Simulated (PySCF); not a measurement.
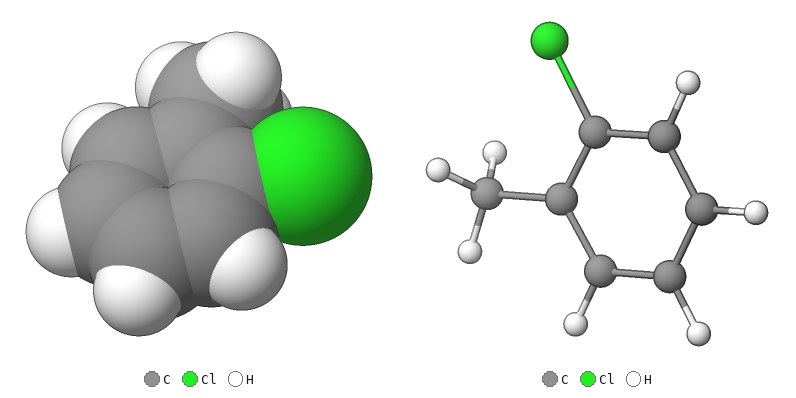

Both panels show the same species.

**What is the molecular formula?**

C7H7Cl, 15 atoms: 7 carbon, 7 hydrogen and 1 chlorine.

**Give the symmetry (Schoenflies symbol).**

Cs.

**How many bonds of each kind are drawn?**

7 C–C, 7 C–H, 1 C–Cl.

**Name functional groups in it.**

Among them: C–Cl bond.

**Describe its rings.**

Independent rings (smallest set): 1 of 6 members, 1 of them aromatic.

The parts below concern this one geometry. Atoms keep their numbers from picture to picture. The geometry was computed by an optimisation with PBE0-D3(BJ)/def2-SVP. No frequency run is at hand to confirm it as a minimum.

Geometry

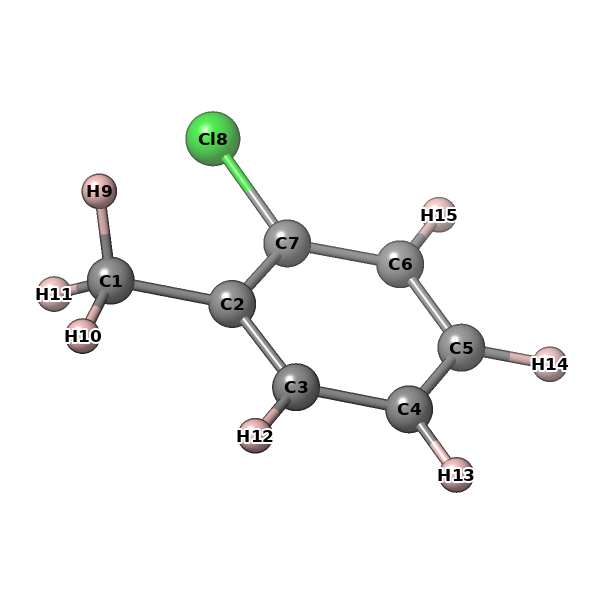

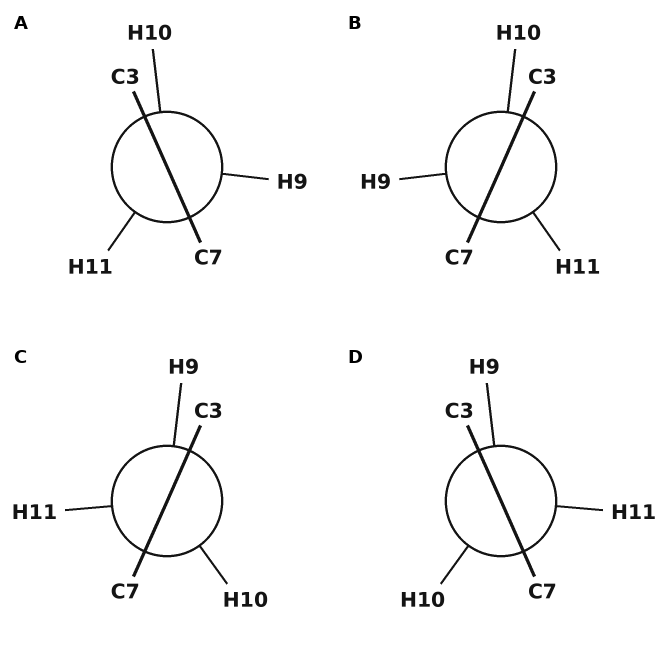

Atoms fade into the background with distance from the viewer. Bonds that would overlap in a projection are set slightly apart. No frequency run is at hand to confirm it as a minimum.

**Which Newman projection shows the view along C2–C1, with C2 in front?**

A. The torsion angle C3–C2–C1–H9 is 121°, anticlinal.

Electronic properties

No frequency run is at hand to confirm it as a minimum. Level of theory: PBE0/pcSseg-1 in benzene (IEF-PCM) (PySCF 2.14.0).

**What is the dipole moment?**

1.71 D.

**Estimate the HOMO–LUMO gap.**

6.59 eV.

**Give the HOMO energy (Kohn–Sham orbital) at this level.**

−7.06 eV.

Ring current

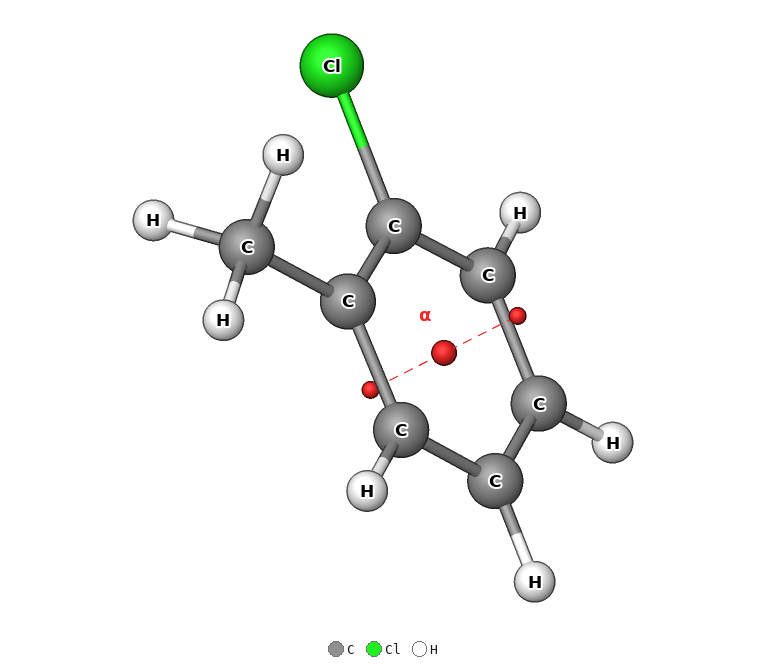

The small points mark where nucleus-independent chemical shifts (NICS) were computed: at the centre of each lettered ring and 1 Å above and below it. No frequency run is at hand to confirm it as a minimum. Level of theory: GIAO PBE0/pcSseg-1 NMR shielding, non-relativistic, IEF-PCM benzene (PySCF 2.14.0).

Give NICS(0), NICS(1) and the out-of-plane component NICS(1)zz for each ring (means of the two sides).

```
ring  members  NICS(0)  NICS(1)  NICS(1)zz
   α       C6     −9.1    −11.2      −27.2
```

Values in ppm.

**What do the values say about the ring currents?**

Ring α: diatropic, as in an aromatic ring. NICS is one index among several.

Excitation

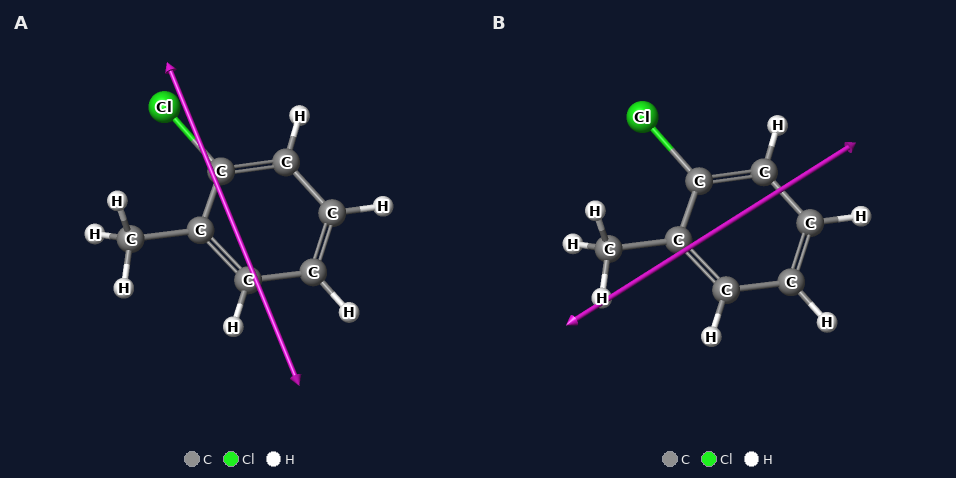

The double arrows show the directions of two transition dipoles from the ground state (lengths mean nothing). No frequency run is at hand to confirm it as a minimum. Properties computed with TDDFT ωB97X-D/def2-SVPD, vertical, gas phase, core orbitals frozen in the response (PySCF 2.14.0).

**One belongs to singlet state 2 and one to singlet state 4. Which is which?**

A: state 2, 5.94 eV (209 nm), oscillator strength 0.044, of mixed character, with the largest part HOMO → LUMO (weight 0.47).
B: state 4, 6.78 eV (183 nm), oscillator strength 0.50, mainly HOMO−1 → LUMO (weight 0.55).

Wall time of the runs with 15 atoms in the input: PBE0/pcSseg-1 NMR shielding, 65 s; PBE0-D3(BJ)/def2-SVP geometry optimisation, 1.7 min; TDDFT wB97X-D/def2-SVPD, 1.7 min. They ran on one thread (processor not recorded). Each time covers all that its run computed.
